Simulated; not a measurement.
# H-GeGe-H chair monolayer in a perpendicular field

What dipole does a perpendicular field induce in the H-GeGe-H chair monolayer, and does the gap follow? A positive field points along +c.

Program: an electronic-structure code. Level of theory: plane-wave DFT, PBE-D3(BJ), built-in PAW (set soft_1); PAW set soft_1. Results are calculated unless marked as measured.

**1. Starting point**

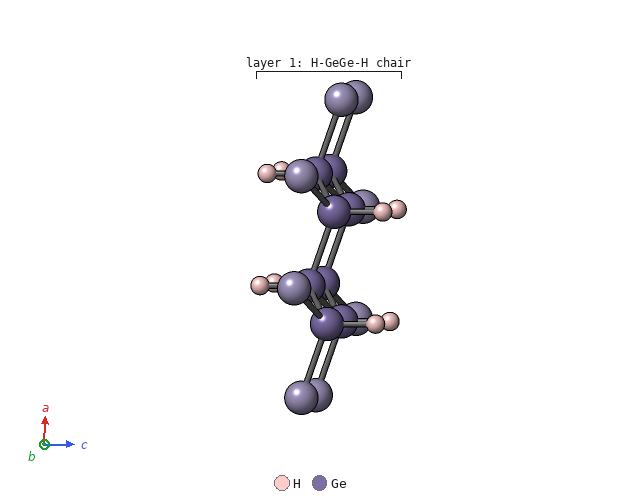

Start, viewed from the side, with the c axis across the page; hydrogen pink, germanium purple. 2×2×1 cells are drawn. Some periodic images of atoms are drawn too.

The cell holds 4 atoms: 2 H and 2 Ge. Cell: a = 3.960 Å, b = 3.960 Å, c = 38.620 Å, α = 90.0°, β = 90.0°, γ = 120.0°. Vacuum lies along c.

**2. Relaxation**

The starting cell is a guess, so the in-plane lattice and the atoms are relaxed first, with the slab cut off from its images along the normal.

Contents of input.yaml:

```yaml
crystal:
  lattice:
    - [3.96, 0.0, 0.0]
    - [-1.98, 3.429460599, 0.0]
    - [0.0, 0.0, 38.6199999984]
  atoms:
    - { symbol: H, position: [0.6666666667, 0.3333333333, 0.4505437597] }
    - { symbol: Ge, position: [0.6666666667, 0.3333333333, 0.4896426722] }
    - { symbol: Ge, position: [0.3333333333, 0.6666666667, 0.5103573278] }
    - { symbol: H, position: [0.3333333333, 0.6666666667, 0.5494562403] }
  periodic: [true, true, false]
kpoints:
  mp_grid: { grid: [12, 12, 1] }
hamiltonian:
  xc: pbe
  dispersion: d3bj
  pseudopotentials: { kind: paw, paw: { folder: soft_1 } }
scf:
  occupations: { method: fermi_dirac, width: 0.05 }
  convergence: { dr2_threshold: 1.0e-09 }
relax:
  f_tol: 0.004
  max_steps: 90
  cell: {}
output:
  write_potential: true
  write_density: true
  volumetric_format: npy
```

Launch:

```
dft run input.yaml --threads 2 --pin off --max-ram 3072MiB --backend cpu --events-out ev --progress --plain --runs-dir out
```

Numbers of over 12 decimals in the logs are rounded to 6 here.

The log of the run:

```text
Warning: relax.cell: scf.convergence.dr2_threshold = 1e-9 eV is looser than the 2.09432417188e-10 eV advised for a relaxation that steers and ends on the stress (1e-10 eV for each atom of the cell: 4, times the square of relax.cell.stress_2d_tol = 0.05 N/m over 13.8 Å (the atoms' height at the walk's start and 5 Å past either face), 3.618e-2 GPa, over a crystal's default 0.05). What an SCF threshold leaves in a stress goes as its square root, and in the free energy as the threshold itself, and one threshold admits the most on a small cell: [figures from the program's tests cut] Set scf.convergence.dr2_threshold to 2.09432417188e-10 eV or tighter. [rest of the remark cut]
Engine: dft, aarch64-unknown-linux-gnu
Pseudopotentials: kind: paw
Pseudopotential: H, paw, valence charge 1, recommended cutoff 420 eV (normal), soft_1/H.paw
Pseudopotential: Ge, paw, valence charge 14, recommended cutoff 420 eV (normal), soft_1/Ge.paw
Functional definition: PBE
  parameter kappa = 0.804
  parameter beta = 0.066725
  exchange = pbe_x(kappa = kappa, mu = beta*pi^2/3)
  correlation = pbe_c(beta = beta)
Crystal: 4 atoms, lattice volume = 524.485 Å³
Basis set: ecut = 420 eV, 10365 PW (Γ), exchange–correlation on 54×54×540 points (8 copies of the dense FFT grid, shifted against one another)
Bands: 19, of which v1, the nominal top of the filled ones, is band 15 counted from 1 (14 counted from 0)
Symmetry: 12 space group operations
Space group: P-3m1 (ITA 164), of the structure as read, at distance tolerance 8.1e-5 Å
k-points: 19 of 144
Non-local potential: H, projectors of the file, l = 0: 2, l = 1: 1
Non-local potential: Ge, projectors of the file, l = 0: 2, l = 1: 2, l = 2: 3, l = 3: 1
PAW form: soft (Blöchl's): semilocal exchange-correlation on the pseudo side does not see the compensation charge
PAW one-centre angular grid: H, 110 points (default); XC on 64 Gauss nodes
PAW one-centre angular grid: Ge, 590 points (default); XC on 64 Gauss nodes
Initial density: superposition of atomic densities (neutral atoms: chi_scale 0, normalization atom)
Initial wavefunctions: pseudopotential atomic-orbital guess
Functional: x = pbe(κ = 0.804, μ = 0.219515), c = pbe(β = 0.066725)
SCF iter   1: F=—  HF=-8622.172800 eV  |F-HF|=—  |Δ(HF+E_count)|=         —  Δρ=2.08e-2  dr2=1.91e0  ethr=3.10e-3  ⟨swp⟩=10.5  Hψ=2419  notcnv=0
preconditioner: auto → Resta (q_TF=auto, 1.694 Å⁻¹)  ε∞=1.3  [insulator: Δε(μ)=1.510 eV  Ē_g=9.816 eV  σ=0.050 eV  W_gap=1.00  n_scr=20 (ndim 8)  ℏωp=5.1 eV  f_vac=0.828  D(μ)=0.00/eV (n_scr^D=0)  ε∞_Penn≈1.3  vacuum switching on, ρ_ref=7.0e-3 e/Å³]
SCF iter   2: F=—  HF=-8621.697812 eV  |F-HF|=—  |Δ(HF+E_count)|=   4.75e-1  Δρ=8.55e-3  dr2=3.32e-1  ethr=3.10e-3  ⟨swp⟩=3.2  Hψ=718  notcnv=0
SCF iter   3: F=—  HF=-8621.612508 eV  |F-HF|=—  |Δ(HF+E_count)|=   8.53e-2  Δρ=1.01e-3  dr2=2.62e-3  ethr=1.11e-3  ⟨swp⟩=4.4  Hψ=710  notcnv=0
SCF iter   4: F=—  HF=-8621.611438 eV  |F-HF|=—  |Δ(HF+E_count)|=   1.07e-3  Δρ=3.10e-4  dr2=2.07e-4  ethr=8.73e-6  ⟨swp⟩=3.1  Hψ=820  notcnv=0
SCF iter   5: F=—  HF=-8621.611613 eV  |F-HF|=—  |Δ(HF+E_count)|=   1.75e-4  Δρ=7.30e-5  dr2=1.87e-5  ethr=6.91e-7  ⟨swp⟩=2.2  Hψ=666  notcnv=0
SCF iter   6: F=—  HF=-8621.611572 eV  |F-HF|=—  |Δ(HF+E_count)|=   4.10e-5  Δρ=1.12e-5  dr2=7.40e-7  ethr=6.25e-8  ⟨swp⟩=2.9  Hψ=693  notcnv=0
SCF iter   7: F=—  HF=-8621.611573 eV  |F-HF|=—  |Δ(HF+E_count)|=   5.01e-7  Δρ=3.37e-6  dr2=5.12e-8  ethr=2.47e-9  ⟨swp⟩=2.9  Hψ=692  notcnv=0
SCF iter   8: F=—  HF=-8621.611573 eV  |F-HF|=—  |Δ(HF+E_count)|=   1.17e-7  Δρ=5.30e-7  dr2=1.48e-9  ethr=1.71e-10  ⟨swp⟩=3.5  Hψ=690  notcnv=0
SCF iter   9: F=-8621.611573 eV  HF=-8621.611573 eV  |F-HF|=3.44e-10  |Δ(HF+E_count)|=   3.33e-9  Δρ=5.26e-8  dr2=9.45e-12  ethr=3.33e-12  ⟨swp⟩=9.5  Hψ=2233  notcnv=0
SCF 1 converged in 9 iterations: F = -8621.611573 eV  dr2 = 9.45e-12
  greatest PAW one-centre occupation: 0.998 electrons in one spin orbital (limit 2), on the Ge atom at site 2 (counted from 0), in its partial waves of l = 2
relax step   1: F+E_penalty+E_count = -8621.61157274 eV  Δ(F+E_penalty+E_count) = +0.000e0 eV  max|allowed force component| = 7.281e-1 eV/Å  Δτ_max = 0.0000 Å  P = +1.112 N/m  Ω = 524.485 Å³  fix = [c, alpha, beta]  reactions: c +0.000 N/m  (9 SCF iters, accepted)
Crystal: 4 atoms, lattice volume = 536.888 Å³
Basis set: ecut = 420 eV, 10569 PW (Γ), exchange–correlation on 54×54×540 points (8 copies of the dense FFT grid, shifted against one another)
Initial density: handed on by an earlier stage of this run
Initial wavefunctions: those handed on with the density
iter 1 solved again at ethr=2.36e-5 eV; its pass at ethr=3.10e-3 eV (dr2=7.09e-3 eV) is discarded
SCF iter   1: F=—  HF=-8621.650916 eV  |F-HF|=—  |Δ(HF+E_count)|=         —  Δρ=1.31e-3  dr2=7.03e-3  ethr=2.36e-5  ⟨swp⟩=2.1  Hψ=2413  notcnv=0
preconditioner: auto → Resta (q_TF=auto, 1.687 Å⁻¹)  ε∞=1.3  [insulator: Δε(μ)=1.231 eV  Ē_g=9.213 eV  σ=0.050 eV  W_gap=1.00  n_scr=20 (ndim 8)  ℏωp=5.1 eV  f_vac=0.850  D(μ)=0.00/eV (n_scr^D=0)  ε∞_Penn≈1.3  vacuum switching on, ρ_ref=6.2e-3 e/Å³]
SCF iter   2: F=—  HF=-8621.649189 eV  |F-HF|=—  |Δ(HF+E_count)|=   1.73e-3  Δρ=6.74e-4  dr2=1.23e-3  ethr=2.34e-5  ⟨swp⟩=2.2  Hψ=509  notcnv=0
SCF iter   3: F=—  HF=-8621.648983 eV  |F-HF|=—  |Δ(HF+E_count)|=   2.05e-4  Δρ=9.46e-5  dr2=8.09e-5  ethr=4.12e-6  ⟨swp⟩=3.0  Hψ=715  notcnv=0
SCF iter   4: F=—  HF=-8621.648902 eV  |F-HF|=—  |Δ(HF+E_count)|=   8.15e-5  Δρ=2.12e-5  dr2=1.71e-6  ethr=2.70e-7  ⟨swp⟩=2.3  Hψ=669  notcnv=0
SCF iter   5: F=—  HF=-8621.648908 eV  |F-HF|=—  |Δ(HF+E_count)|=   5.85e-6  Δρ=8.11e-6  dr2=1.93e-7  ethr=5.71e-9  ⟨swp⟩=2.6  Hψ=678  notcnv=0
SCF iter   6: F=—  HF=-8621.648908 eV  |F-HF|=—  |Δ(HF+E_count)|=   2.90e-7  Δρ=1.38e-6  dr2=5.35e-9  ethr=6.42e-10  ⟨swp⟩=2.5  Hψ=673  notcnv=0
SCF iter   7: F=-8621.648908 eV  HF=-8621.648908 eV  |F-HF|=1.71e-10  |Δ(HF+E_count)|=   5.31e-9  Δρ=1.35e-7  dr2=1.29e-10  ethr=3.33e-12  ⟨swp⟩=10.5  Hψ=2403  notcnv=0
SCF 2 converged in 7 iterations: F = -8621.648908 eV  dr2 = 1.29e-10
relax step   2: F+E_penalty+E_count = -8621.64890793 eV  Δ(F+E_penalty+E_count) = -3.734e-2 eV  max|allowed force component| = 1.917e-1 eV/Å  Δτ_max = 0.0320 Å  P = +0.681 N/m  Ω = 536.888 Å³  energy of the carried Pulay correction = -7.439e-4 eV  fix = [c, alpha, beta]  reactions: c +0.000 N/m  (7 SCF iters, accepted)
Crystal: 4 atoms, lattice volume = 546.986 Å³
Basis set: ecut = 420 eV, 10713 PW (Γ), exchange–correlation on 54×54×540 points (8 copies of the dense FFT grid, shifted against one another)
[...]
SCF iter   3: F=—  HF=-8621.654863 eV  |F-HF|=—  |Δ(HF+E_count)|=   6.50e-5  Δρ=1.17e-4  dr2=4.29e-5  ethr=2.63e-6  ⟨swp⟩=3.0  Hψ=730  notcnv=0
SCF iter   4: F=—  HF=-8621.654802 eV  |F-HF|=—  |Δ(HF+E_count)|=   6.11e-5  Δρ=3.24e-5  dr2=2.71e-6  ethr=1.43e-7  ⟨swp⟩=2.0  Hψ=654  notcnv=0
SCF iter   5: F=—  HF=-8621.654801 eV  |F-HF|=—  |Δ(HF+E_count)|=   1.16e-6  Δρ=5.54e-6  dr2=1.40e-7  ethr=9.03e-9  ⟨swp⟩=2.3  Hψ=678  notcnv=0
SCF iter   6: F=—  HF=-8621.654801 eV  |F-HF|=—  |Δ(HF+E_count)|=   9.81e-8  Δρ=1.43e-6  dr2=8.71e-9  ethr=4.68e-10  ⟨swp⟩=2.7  Hψ=680  notcnv=0
SCF iter   7: F=-8621.654801 eV  HF=-8621.654801 eV  |F-HF|=9.57e-10  |Δ(HF+E_count)|=   1.91e-8  Δρ=1.64e-7  dr2=1.77e-10  ethr=3.33e-12  ⟨swp⟩=10.7  Hψ=2393  notcnv=0
SCF 3 converged in 7 iterations: F = -8621.654801 eV  dr2 = 1.77e-10
relax step   3: F+E_penalty+E_count = -8621.65480117 eV  Δ(F+E_penalty+E_count) = -5.893e-3 eV  max|allowed force component| = 8.004e-2 eV/Å  Δτ_max = 0.0304 Å  P = -0.128 N/m  Ω = 546.986 Å³  energy of the carried Pulay correction = -1.337e-3 eV  fix = [c, alpha, beta]  reactions: c -0.000 N/m  (7 SCF iters, accepted)
[...]
relax step   4: F+E_penalty+E_count = -8621.65652197 eV  Δ(F+E_penalty+E_count) = -1.721e-3 eV  max|allowed force component| = 8.961e-3 eV/Å  Δτ_max = 0.0139 Å  P = -0.001 N/m  Ω = 546.671 Å³  energy of the carried Pulay correction = -1.318e-3 eV  fix = [c, alpha, beta]  reactions: c -0.000 N/m  (6 SCF iters, accepted)
[...]
relax step   5: F+E_penalty+E_count = -8621.65653123 eV  Δ(F+E_penalty+E_count) = -9.264e-6 eV  max|allowed force component| = 1.610e-3 eV/Å  Δτ_max = 0.0004 Å  P = +0.002 N/m  Ω = 546.589 Å³  energy of the carried Pulay correction = -1.314e-3 eV  fix = [c, alpha, beta]  reactions: c +0.000 N/m  (4 SCF iters, accepted)
Basis set: ecut = 420 eV, 10713 PW (Γ), exchange–correlation on 60×60×540 points (8 copies of the dense FFT grid, shifted against one another)
Initial wavefunctions: pseudopotential atomic-orbital guess (no wavefunctions were taken with the density)
iter 1 solved again at ethr=2.96e-7 eV; its pass at ethr=3.10e-3 eV (dr2=8.89e-5 eV) is discarded
SCF iter   1: F=—  HF=-8621.654155 eV  |F-HF|=—  |Δ(HF+E_count)|=         —  Δρ=9.22e-5  dr2=1.57e-6  ethr=2.96e-7  ⟨swp⟩=4.5  Hψ=3652  notcnv=0
preconditioner: auto → Resta (q_TF=auto, 1.682 Å⁻¹)  ε∞=1.3  [insulator: Δε(μ)=1.109 eV  Ē_g=9.136 eV  σ=0.050 eV  W_gap=1.00  n_scr=20 (ndim 8)  ℏωp=5.0 eV  f_vac=0.848  D(μ)=0.00/eV (n_scr^D=0)  ε∞_Penn≈1.3  vacuum switching on, ρ_ref=6.1e-3 e/Å³]
SCF iter   2: F=—  HF=-8621.656661 eV  |F-HF|=—  |Δ(HF+E_count)|=   2.51e-3  Δρ=4.64e-5  dr2=4.75e-7  ethr=5.24e-9  ⟨swp⟩=3.4  Hψ=781  notcnv=0
SCF iter   3: F=—  HF=-8621.657747 eV  |F-HF|=—  |Δ(HF+E_count)|=   1.09e-3  Δρ=1.49e-5  dr2=5.57e-8  ethr=1.58e-9  ⟨swp⟩=4.0  Hψ=814  notcnv=0
SCF iter   4: F=—  HF=-8621.657967 eV  |F-HF|=—  |Δ(HF+E_count)|=   2.20e-4  Δρ=7.63e-7  dr2=3.68e-9  ethr=1.86e-10  ⟨swp⟩=3.1  Hψ=727  notcnv=0
iter 5 met the thresholds in force, and the SCF goes on: an eigenvalue changes by 2.09 meV, over its tolerance of 1.10 meV (output.eigenvalues, Limitations)
SCF iter   5: F=-8621.657967 eV  HF=-8621.657967 eV  |F-HF|=6.74e-7  |Δ(HF+E_count)|=   4.82e-7  Δρ=3.82e-7  dr2=3.59e-10  ethr=3.33e-12  ⟨swp⟩=20.2  Hψ=2937  notcnv=0
SCF iter   6: F=-8621.657967 eV  HF=-8621.657967 eV  |F-HF|=1.11e-8  |Δ(HF+E_count)|=   6.63e-7  Δρ=4.65e-8  dr2=1.62e-11  ethr=1.20e-12  ⟨swp⟩=7.9  Hψ=2137  notcnv=0
SCF 6 converged in 6 iterations: F = -8621.657967 eV  dr2 = 1.62e-11
relax step   6: F+E_penalty+E_count = -8621.65796749 eV  Δ(F+E_penalty+E_count) = -1.436e-3 eV  max|allowed force component| = 2.297e-3 eV/Å  Δτ_max = 0.0000 Å  P = +0.012 N/m  Ω = 546.589 Å³  fix = [c, alpha, beta]  reactions: c +0.000 N/m  stress off target by 1.17e-2 N/m on what of the cell is left free  SCF on the basis re-selected at this cell (its energy is not comparable with the rows above)  (6 SCF iters)
basis re-selected at this cell: Δ(F+E_penalty+E_count) = -1.436e-3 eV, ΔP = +0.009 N/m vs the last step (what re-selecting the basis moved, of the pressure what is left beyond the Pulay correction that the steps carried, after the strain that the cell walked since its last selection, with what the two solves' SCF thresholds leave and, on support functions, any second-order correction that the steps lacked; it is no measure of the basis error at this ecutwfc). The dense FFT grid was sized anew with the basis: this SCF ran on 30×30×270 points, the steps before it on 27×27×270, so part of this shift can come from that change (see relax.cell in the input reference). [rest of the remark cut]
WARN: The output density's exchange-correlation potential varies sharply where the density is thin. Do not read a vacuum level from v_tot or v_xc, or from such a field of the output density. On a cell that repeats whose density bears no net charge and no dipole along the vacuum's axis use v_es (v_loc + v_h of the components); under efield.dipole_correction with no amplitude use v_es + v_field, which holds any externa [...]
SCF converged after 6 iterations
an eigenvalue changed by more than its tolerance at an iteration that met the thresholds in force, so the SCF went on 1 time: the last check found none over its tolerance
Free energy (F): -8621.657967 eV
Harris-Foulkes:  -8621.657967 eV  (|F-HF|=1.11e-8)
Internal energy: -8621.657967 eV  (E = F + TS)
E sigma→0 (E₀):  -8621.657967 eV
Entropy (-TS):   -0.000000 eV (-0.000 meV/atom)
Fermi energy:    -4.317612 eV
--- Per-component energies (eV) ---
  E_band       = -673.345847
  E_kinetic    = 210.708589
  E_local      = -55192.079822  (includes V_loc(G=0)·N_el)
  E_nonlocal   = 438.167716
  E_hartree    = 27304.463167
  E_xc         = -159.719283
  E_vxc        = -151.339778  (∫ρ·V_xc dr)
  E_paw        = -4029.672994  (= ΣΔE_a)
  E_vpaw       = -587.727605  (= ΣTr[D̂ρ^β])
  E_aug_tail   = -0.001834  (compensation charges beyond the density's cutoff)
  E_ewald      = 22806.812856
  E_disp       = -0.336362  (pairwise vdW)
  E_smearing   = -0.000000  (= −TS)
  E_closure    = -0.000000  (closes the sum)
  Σ components = -8621.657967   (vs F -8621.657967, Δ=0.00e0)
--- Forces (eV/Å), atoms counted from 1 ---
  atom   1  H     -0.00000000    -0.00000000     0.00200010
  atom   2  Ge     0.00000000     0.00000000    -0.00229701
  atom   3  Ge    -0.00000000    -0.00000000     0.00229701
  atom   4  H      0.00000000     0.00000000    -0.00200010
  max |Σ_I F_I| component: 4.63e-18 eV/Å
--- 2D stress c σ (N/m, compression-positive) ---
        0.011716      -0.000000       0.000000
       -0.000000       0.011716      -0.000000
        0.000000      -0.000000       0.000000
  P = ½ c Tr σ = 0.0117 N/m
--- Band table (eV; the first three rows and the last of 19) ---
  k-point 0: bands = [... 11 lower, -11.1342, -7.3953, -4.8931, -4.8931, -3.7828, -1.1165, -0.7432, -0.7432]
  k-point 1: bands = [... 11 lower, -11.1382, -7.3995, -5.7714, -5.0509, -2.9801, -1.0481, -0.9470, -0.4719]
  k-point 2: bands = [... 11 lower, -11.1797, -7.4252, -6.9057, -5.4129, -2.4468, -0.8794, -0.7390, 0.0845]
  k-point 18: bands = [... 11 lower, -13.3188, -8.1495, -7.9583, -7.9583, -0.5698, -0.3390, -0.3390, 1.9578]
  the weakly bound empty levels are not read free of the cell's end (no_gap_told)
--- Relaxed structure (5 steps of the walk, 5 accepted, 1 SCFs on fresh bases) ---
  F+E_penalty+E_count = -8621.65796749 eV   max|allowed force component| = 2.297e-3 eV/Å   (the final SCF, on the basis selected at the relaxed cell)
  cell:  # Å, volume = 546.5890 Å³
    - [4.042583, 0.0, 0]
    - [-2.021292, 3.500980, 0]
    - [0, 0, 38.6199999984]
  atoms:
    - { symbol: H, position: [0.666667, 0.333333, 0.450251] }
    - { symbol: Ge, position: [0.666667, 0.333333, 0.490392] }
    - { symbol: Ge, position: [0.333333, 0.666667, 0.509608] }
    - { symbol: H, position: [0.333333, 0.666667, 0.549749] }
```

Run time: 81 s. Hardware: 2 threads of Arm Neoverse N1, shared host; peak memory 0.72 GiB; 2.6 min of CPU time.

Step by step:

| step | energy less that of the first step (eV) | largest force component (eV/Å) | volume (Å³) |
| --- | --- | --- | --- |
| 1 | 0.0000 | 0.7281 | 524.49 |
| 2 | -0.0373 | 0.1917 | 536.89 |
| 3 | -0.0432 | 0.0800 | 546.99 |
| 4 | -0.0449 | 0.0090 | 546.67 |
| 5 | -0.0450 | 0.0016 | 546.59 |
| 6* | -0.0464 | 0.0023 | 546.59 |

Relaxation steps marked * repeat the geometry before them on a plane-wave basis chosen anew for their cell, so energy and pressure can jump there.

Forces are held to the 12 operations that the run works with; a distortion that breaks them can't arise in this run.

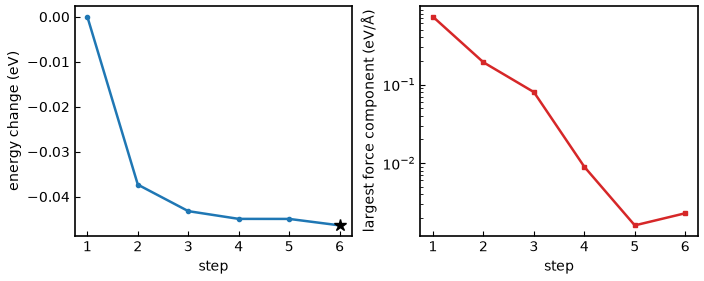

Energy and largest force along the relaxation. Stars mark steps on a basis chosen anew.

| cell as run | before | after | change |
| --- | --- | --- | --- |
| a (Å) | 3.960 | 4.043 | +2.1 % |
| b (Å) | 3.960 | 4.043 | +2.1 % |

The atoms that moved most (Å, along periodic axes as changes of fractional coordinates times the final cell, across vacuum about the mean position):

| atom | dx | dy | dz | length |
| --- | --- | --- | --- | --- |
| Ge3 | 0.000 | 0.000 | -0.029 | 0.029 |
| Ge2 | 0.000 | 0.000 | 0.029 | 0.029 |
| H4 | 0.000 | 0.000 | 0.011 | 0.011 |
| H1 | 0.000 | 0.000 | -0.011 | 0.011 |

The relaxed structure:

```xyz
4
Lattice="4.0426 0.0000 0.0000 -2.0213 3.5010 0.0000 0.0000 0.0000 38.6200" Properties=species:S:1:pos:R:3
H     2.0213    1.1670   17.3887
Ge    2.0213    1.1670   18.9389
Ge    0.0000    2.3340   19.6811
H     0.0000    2.3340   21.2313
```

The lattice constant a goes from 3.960 to 4.043 Å.

(Part 1 of 2 ends here.)

[Logs are printed without paths, hosts, clocks, repeated set-up lines and the standing remarks that a program may print on its own settings, such as how far it seeks lower states.]

[Hosts, paths, dates, database ids (printed as entryN), source tags and the programs' standing remarks are cut or masked in the printed files.]

[Maps of the electrostatic potential energy from the program leave out the sawtooth potential of an applied field or a dipole correction, so their vacuum need not be flat; planar profiles and work functions include it.]
